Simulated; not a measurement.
**CH6InNS: density, localisation and related maps**

The calculation's input:

```
crystal:
  periodic: [false, false, false]
  atoms:
    - {symbol: C, position_ang: [-0.276055, 1.907231, 0.361517]}
    - {symbol: In, position_ang: [-0.065731, -0.213203, 0.204728]}
    - {symbol: N, position_ang: [0.767592, -1.173497, -1.362203]}
    - {symbol: S, position_ang: [-0.652390, -1.673642, 2.012511]}
    - {symbol: H, position_ang: [0.705931, 2.376638, 0.290039]}
    - {symbol: H, position_ang: [-0.900596, 2.281989, -0.450010]}
    - {symbol: H, position_ang: [-0.730213, 2.170331, 1.315706]}
    - {symbol: H, position_ang: [0.616667, -2.164128, -1.474735]}
    - {symbol: H, position_ang: [0.790907, -0.727721, -2.266620]}
    - {symbol: H, position_ang: [-0.256101, -2.784006, 1.369066]}
basis:
  gaussian: {orbitals: def2-TZVPP}
hamiltonian: {xc: pbe0, dispersion: d4}
output: {orbitals: {seedname: orbitals}}
```

Run with:

```sh
dft run in.yaml --threads 4 --pin off --events-out ev --progress --plain --max-ram 10444MiB
```

Geometry: PBE0-D4/def2-TZVP; core potentials replace the inner electrons of In.

Level of theory: RKS PBE0-D4/def2-TZVPP.

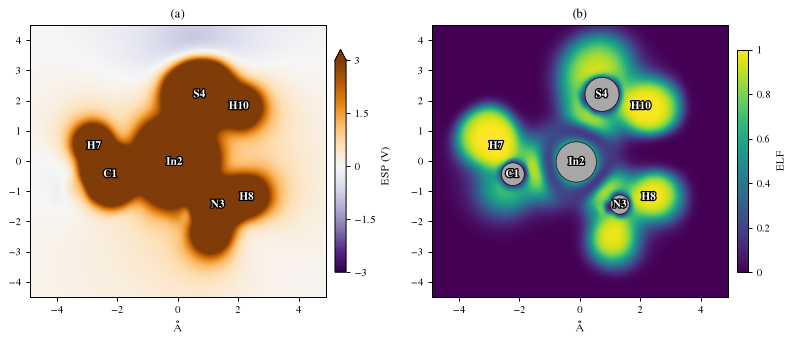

Figure 1. (a) molecular electrostatic potential; (b) ELF on the plane of atoms In2, C1 and H7. Grey discs cover the atomic cores in the ELF map.

What do the fields say about this system?

The plane passes through C, In, N, S and H nuclei. In–N (2.02 Å): the ELF peaks at about 0.85 in the valence shell of N, 0.6 Å from its nucleus, and drops to about 0.15 between the two atoms. C–In (2.14 Å): the ELF peaks at about 0.90 in the valence shell of C, 0.6 Å from its nucleus, and drops to about 0.20 between the two atoms. In–S (2.40 Å): the ELF peaks at about 0.85 in the valence shell of S, 0.9 Å from its nucleus, and drops to about 0.15 between the two atoms. N–H (1.01 Å): the ELF climbs to about 1 towards the hydrogen, as it does in any bond to H (an ordinary covalent bond to hydrogen). C–H (1.09 Å): the ELF climbs to about 1 towards the hydrogen; an ordinary covalent bond to hydrogen. The ELF also peaks beside S4, away from the bonds: lone-pair regions. In this plane, outside the dense part of the molecule, the potential is most negative (−0.8 V) near S4.

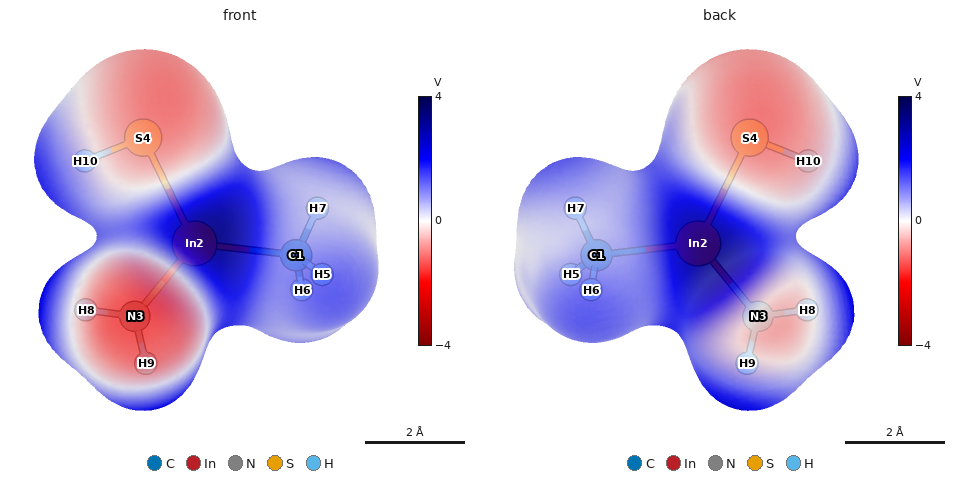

Figure 2. The electrostatic potential painted on the density surface at 0.004 e/bohr³, seen from the front and from behind; the colour scale runs from red (negative) to blue (positive).

Which sites attract a positive test charge, and which a negative one?

A positive charge is drawn to the negative regions and a negative charge to the positive ones. The most negative region (about −1.6 V) lies over N3, the most positive (about +3.3 V) over In2. N3 is a likely acceptor of a hydrogen bond.

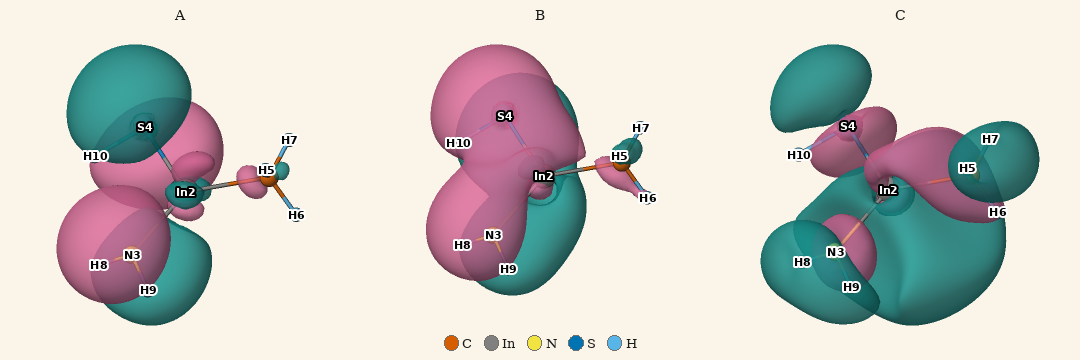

Figure 3. Three frontier orbitals at ±0.05 Å⁻³ᐟ² (teal and pink are the two phases), in no order.

Which picture is the HOMO−1, the HOMO and the LUMO?

B is the HOMO−1 (−7.38 eV). Its weight (Hirshfeld) is mainly on S4 (about 45 %), N3 (about 30 %) and In2 (about 15 %). A is the HOMO (−6.89 eV). By Hirshfeld shares it lies mainly on N3 (about 40 %), S4 (about 40 %) and In2 (about 10 %); largely a combination of lone pairs on N3 and S4. C is the LUMO (−0.66 eV). It lies mainly on In2 (about 55 %), S4 (about 15 %), N3 (about 10 %) and C1 (about 10 %).

What is the HOMO–LUMO gap?

6.23 eV between the orbital energies.

Time and hardware: the PBE0-D4/def2-TZVPP single point behind this (10 atoms in its input) took 1.5 s (wall time) on 4 threads of Intel Xeon 6975P-C. The host was shared with other jobs. The program was a development build.
